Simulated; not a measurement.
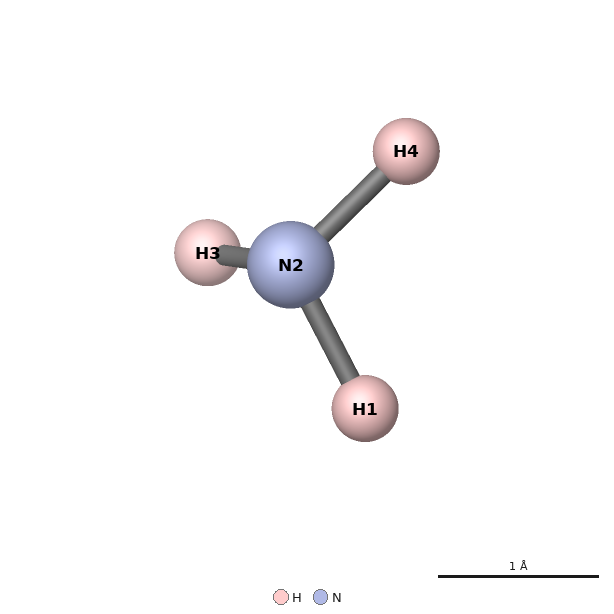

Numbered structure. The geometry was computed by an optimisation with PBE0-D4/def2-TZVP.

Q: How are the neighbours of atom 2 arranged?

A: N2 has 3 neighbours (H1 at 1.01, H3 at 1.01, H4 at 1.01 Å); the arrangement is trigonal pyramidal.

Run time: the PBE0-D4/def2-TZVP relaxation behind this (4 atoms in its input) needed 0.55 s of wall time on 8 threads of Arm Neoverse V2. The host was shared with other jobs. The program was a development build.
